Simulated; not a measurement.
## GaBH4O: single-point calculation

System: GaBH4O, multiplicity 3, SMILES B[O][GaH2].
Method: UKS revPBE0-d4/aug-cc-pVTZ.

The geometry comes from this level: PBE0-D4/def2-TZVP.

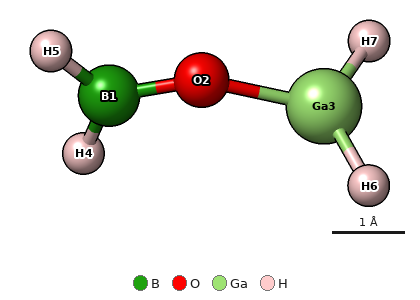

*The structure (ball-and-stick view, seen at a tilt; atoms are numbered from 1 in the order of the input). Sticks mark near contacts.*

Bond lengths as drawn: B–H 1.21 Å, B–O 1.33 Å, Ga–H 1.56 Å and Ga–O 1.79 Å.

**Input file**
```yaml
crystal:
  periodic: [true, true, true]
  atoms:
    - {symbol: B, position_ang: [-1.124345, 0.110456, -0.970912]}
    - {symbol: O, position_ang: [-0.021343, 0.384361, -0.278027]}
    - {symbol: Ga, position_ang: [1.162236, -0.078716, 0.979488]}
    - {symbol: H, position_ang: [-1.742429, -0.908901, -0.772804]}
    - {symbol: H, position_ang: [-1.498472, 0.898475, -1.802533]}
    - {symbol: H, position_ang: [0.831910, 0.459530, 2.400664]}
    - {symbol: H, position_ang: [2.392435, -0.865204, 0.444123]}
basis:
  gaussian: {orbitals: aug-cc-pVTZ, fitting: {mean_field: cc-pVTZ-jkfit}}
magnetization: {spin_polarized: true, initial_magnetization: 2}
hamiltonian: {xc: {name: revPBE0}, dispersion: d4}
```

Machine: 2 threads of Arm Neoverse N1, 23 GiB of memory available, shared host.

Launched with:
```bash
dft run in.yaml --threads 2 --pin off --events-out ev --progress --plain --max-ram 4352MiB
```

**Log**
```
Error: YAML parse error: error: line 2 column 3: crystal: missing field `lattice` (a structure is typed as `lattice` and `atoms`, a molecule's as `atoms` in Å alone, or read from a run's directory, `checkpoint`)
 --> <input>:2:3
  |
1 | crystal:
2 |   periodic: [true, true, true]
  |   ^ crystal: missing field `lattice` (a structure is typed as `lattice` and `atoms`, a molecule's as `atoms` in Å alone, or read from a run's directory, `checkpoint`)
3 |   atoms:
4 |     - {symbol: B, position_ang: [-1.124345, 0.110456, -0.970912]}
  |
```

**What the run reported**

| quantity | value |
| --- | --- |
| outcome | refused by the program |

**Diagnosis**

The input was spoiled on purpose: periodic. The program refused the input: “YAML parse error: error: line 2 column 3: crystal: missing field `lattice` (a structure is typed as `lattice` and `atoms`, a molecule's as `atoms` in Å alone, or read from a run's directory, `checkpoint`) --> <input>:2:3 | 1 | crystal: 2 | periodic: [true, true, true] | ^ crystal: missing field `lattice` (a structure …”

Time and hardware: the run behind this (7 atoms in its input) lasted 0.05 s of wall time on 2 threads of Arm Neoverse N1. The machine was shared, so the time is rough. The program was a development build.
